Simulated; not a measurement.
# Band gap in an electric field: Ga₂S₂ three layers, AB

Runs of a Ga₂S₂ three layers, AB, by PBE; each point is a run of its own.

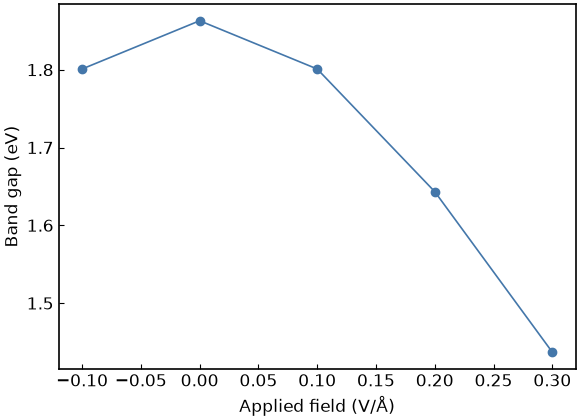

Without a field the gap is 1.86 eV; at 0.3 V/Å it is 1.44 eV.

Unless a measurement is named, the values are calculated.

Measured cost of this study's runs, whether or not they are used above (PBE-D3(BJ), GaS, 12 atoms, k-mesh 18×18×1, cutoff 420 eV), all on 4 threads of Intel Xeon at 2.50GHz (Skylake/Cascade Lake), shared host:

| run | runs | wall time |
| --- | --- | --- |
| SCF, bands and DOS | 1 | 1.7 min |
| SCF and bands | 4 | 1.7 to 1.9 min each |
